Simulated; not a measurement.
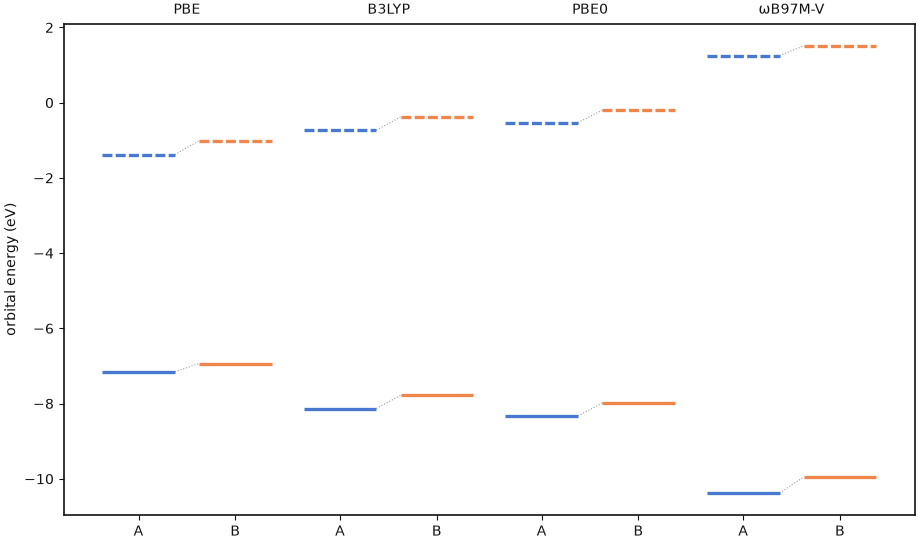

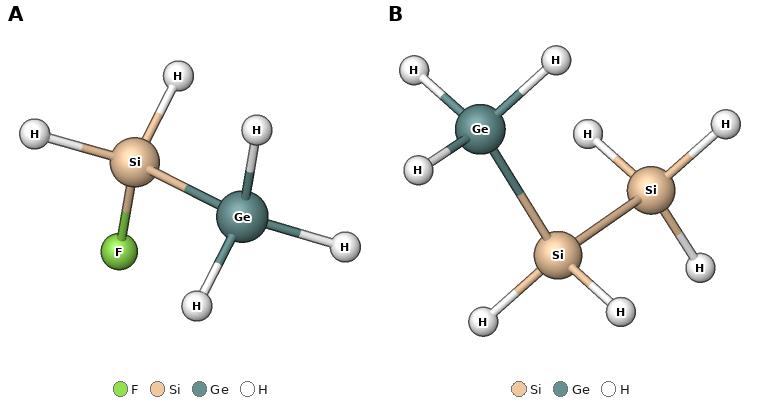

One change: A, GeSiH₅F (SMILES F[SiH2][GeH3]), becomes B, GeSi₂H₈ (SMILES [SiH3][SiH2][GeH3]). F on Si is replaced by SiH₃. HOMO (solid) and LUMO (dashed) computed in def2-TZVPP at PBE0-D4/def2-TZVP geometries, both minima by their frequencies, gas phase. Empty levels above zero depend strongly on the basis.

Question: What does the change do to HOMO and LUMO?

Answer: PBE: the HOMO rises by 0.22 eV, the LUMO rises by 0.37 eV, and the separation goes from 5.77 to 5.92 eV. B3LYP: the HOMO rises by 0.35 eV, the LUMO rises by 0.35 eV, and the separation goes from 7.41 to 7.40 eV. PBE0: the HOMO rises by 0.35 eV, the LUMO rises by 0.33 eV, and the separation goes from 7.80 to 7.78 eV. ωB97M-V: the HOMO rises by 0.43 eV, the LUMO rises by 0.26 eV, and the separation goes from 11.63 to 11.46 eV.

Question: Do the functionals agree on the effect?

Answer: They agree on the direction for both levels; the HOMO shift lies between 0.22 and 0.43 eV and the LUMO shift between 0.26 and 0.37 eV, while the separations themselves differ by up to 5.9 eV between functionals.
